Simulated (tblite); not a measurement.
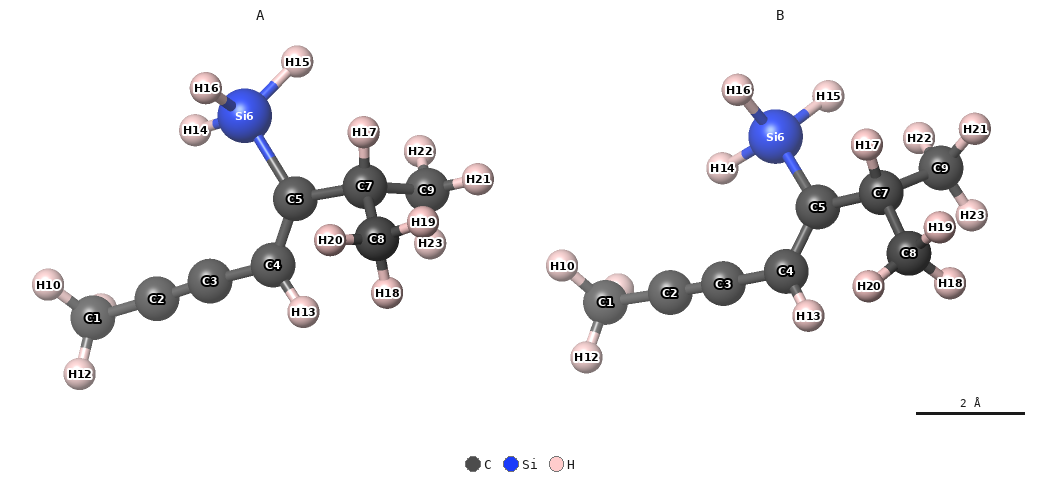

Two geometries of C8H14Si, drawn at one scale. One is the start of a relaxation, the other its converged end. Style: ball-and-stick. Shown at a tilt.

The calculation used tblite, GFN2-xTB geometry optimisation, gas phase. 

Which of the two is the end point?

Structure A is the relaxed one. Over 153 geometry steps the energy falls by 0.799 eV. The atom that moves furthest after the best rigid fit is an H atom (1.08 Å). By element the largest moves are H 1.08 Å, Si 0.61 Å, C 0.48 Å. Some distances before and after: C–C 1.462 → 1.513 Å, C–Si 1.836 → 1.885 Å, C–H 1.135 → 1.088 Å, C–C 1.454 → 1.407 Å. Bond angles that change, for instance: C–C–Si 116.0° → 122.9°, H–C–H 115.4° → 108.6°, Si–C–C 121.5° → 116.2°. Among other motions, groups turn about C–C by about 35°, C–C by about 25°. Cost: 2.5 s on 1 thread of Arm Neoverse N1 (shared host).
